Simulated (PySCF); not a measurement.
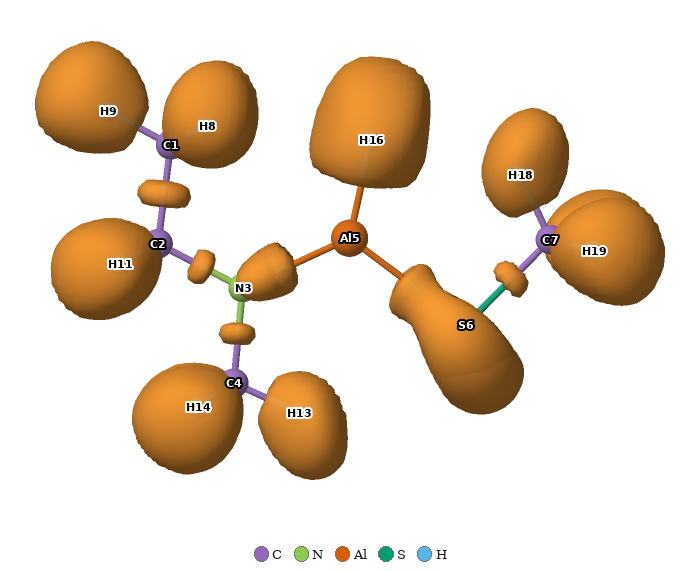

Figure 1: C4H12AlNS (SMILES CC[N](C)[AlH][S]C). Isosurface of the ELF at 0.85 (orange), seen across its widest extent. Core shells and regions of very low density are left out.

Geometry: GFN2-xTB.

All numbers below come from PBE0/def2-SVPD, SCF density, gas phase in PySCF.

Input

```
{"job": {"kind": "uv", "xc": "PBE0", "basis": "def2-SVPD", "nstates": 8, "ntriplets": 3}, "charge": 0, "multiplicity": 1}
C     -2.064747     1.507334     0.152207
C     -2.165983    -0.006320     0.119285
N     -0.840507    -0.597796     0.092860
C     -0.887716    -2.054112     0.042651
Al     0.738558     0.252925     0.114826
S      2.581292    -0.958304     0.034798
C      3.788357     0.418198     0.032093
H     -1.527768     1.819093     1.047843
H     -3.051369     1.964158     0.148510
H     -1.505996     1.853093    -0.717771
H     -2.718570    -0.362446     1.002010
H     -2.733283    -0.321432    -0.769660
H      0.133342    -2.442737     0.017248
H     -1.397802    -2.464102     0.921854
H     -1.417600    -2.400507    -0.852067
H      0.979661     1.767110     0.189658
H      4.339856     0.385819    -0.902499
H      3.273532     1.376671     0.131823
H      4.466938     0.272607     0.866641
```

Run with:

```sh
OMP_NUM_THREADS=1 python probes_run.py task.json out
```

Question: What do the ELF domains correspond to?

Answer: The ELF exceeds this value in one region between bonded C–C atoms (shared pairs), two regions between bonded C–N atoms (shared pairs), one region between bonded C–S atoms (shared pairs), twelve regions around hydrogen nuclei, one lobe of the valence shell of N pointing towards Al and one region on S in which the atom's valence shell and bonds are merged.

Values along some short contacts:
C–N (1.45 Å): the ELF peaks at about 0.95 between the atoms, as expected for a covalent bond. C–C (1.52 Å): the ELF peaks at about 0.95 between the atoms, as expected for a covalent bond.

Run time: the TDDFT PBE0/def2-SVPD run behind this (19 atoms in its input) needed 2.4 min on one thread of Intel Xeon at 2.5 GHz, with a peak memory of 0.97 GiB. The host was shared with other jobs, which can slow a run.
